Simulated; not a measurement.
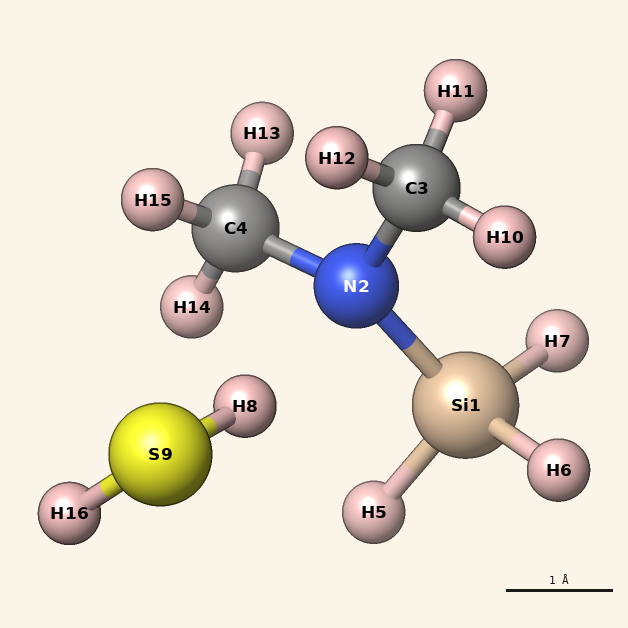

Computed geometry: PBE0-D4/def2-TZVP optimisation. No frequency run is at hand to confirm it as a minimum.

Which hydrogen bonds does the structure hold? Count O, N, F, S and Cl donors.

```
   D–H···A  D–H (Å)  H···A (Å)  angle (°)            kind
S9–H8···N2     1.36       2.09        167  intermolecular
```

The PBE0-D4/def2-TZVP run behind this (16 atoms in its input) took 2.5 min of wall time on 8 threads of Intel Xeon at 2.5 GHz. The host was shared, and the program was a development build.
